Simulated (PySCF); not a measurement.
Single-point calculation, with input and output: CH5GeNO

System: CH5GeNO, SMILES O=C[NH][GeH3].
Method: MP2/ma-def2-TZVP, RHF (PySCF 2.14.0).

The geometry comes from this level: PBE0-D4/def2-TZVP.

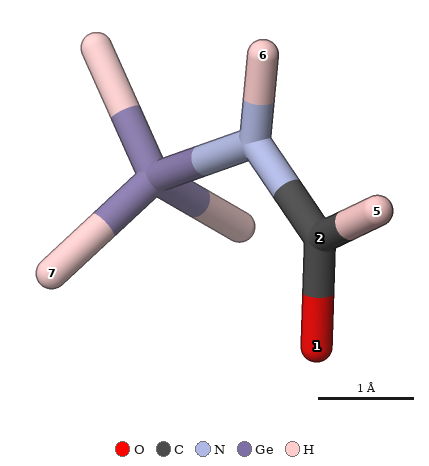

The structure (stick view, seen at a tilt; atoms are numbered from 1 in the order of the input). Sticks mark near contacts. Bond lengths as drawn: C–H 1.11 Å, C–N 1.35 Å, C–O 1.21 Å, Ge–H 1.53 to 1.54 Å, Ge–N 1.87 Å and H–N 1.01 Å.

**Input file (job.py)**
```python
# O=C[NH][GeH3]
from pyscf import gto, scf, mp

mol = gto.Mole()
mol.atom = [
    ('O', (0.520800, 0.416700, -1.869900)),
    ('C', (1.124200, 0.583600, -0.832300)),
    ('N', (0.627800, 0.236100, 0.373000)),
    ('Ge', (-1.070300, -0.538700, 0.439900)),
    ('H', (2.133000, 1.036500, -0.801100)),
    ('H', (1.195200, 0.409600, 1.186700)),
    ('H', (-1.056500, -1.851700, -0.344900)),
    ('H', (-2.098500, 0.452200, -0.108600)),
    ('H', (-1.287200, -0.790600, 1.940100)),
]
mol.verbose = 3
mol.spin = 0
mol.basis = 'ma-def2-tzvp'
mol.max_memory = 1860
mol.build()

mf = scf.RHF(mol)
mf.conv_tol = 1e-10
mf.kernel()
if not mf.converged:
    mf = mf.newton().run(mf.mo_coeff, mf.mo_occ)

pt = mp.MP2(mf, frozen=12).run()
e_tot = pt.e_tot
print('Final energy', e_tot)
```

Run on 1 thread of Arm Neoverse V1, 24 GiB of memory available, shared host.

Command:
```bash
OMP_NUM_THREADS=1 python job.py
```

**Log**
```
converged SCF energy = -2245.54672214619
E(RMP2) = -2246.39091268161  E_corr = -0.844190535418008
E(SCS-RMP2) = -2246.36848443559  E_corr = -0.821762289399251
Final energy -2246.3909126816097
```

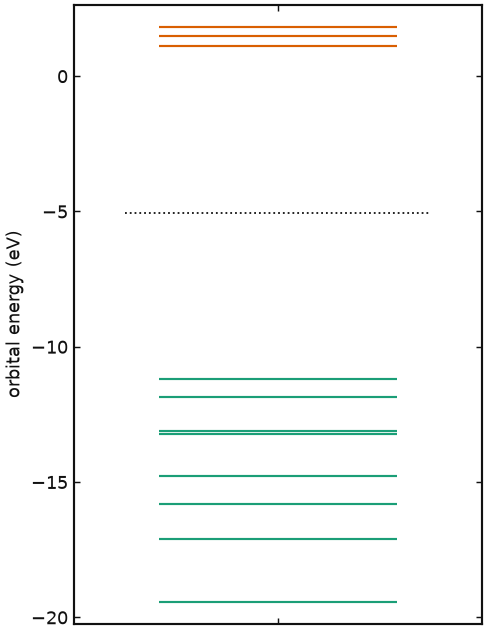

Orbital energies near the frontier (SCF reference); the dotted line parts filled from empty levels, and levels within 0.02 eV of each other stand side by side. Highest filled −11.19 eV, lowest empty 1.11 eV, 12.30 eV apart.

**Key numbers**

```csv
quantity,value
outcome,converged
total energy,−2246.390913 hartree
SCF energy,−2245.546722 hartree
correlation energy,−0.844191 hartree
basis functions,187
HOMO of the SCF reference,−11.19 eV
LUMO of the SCF reference,1.11 eV
wall time,25 s
peak memory,1.7 GiB
```
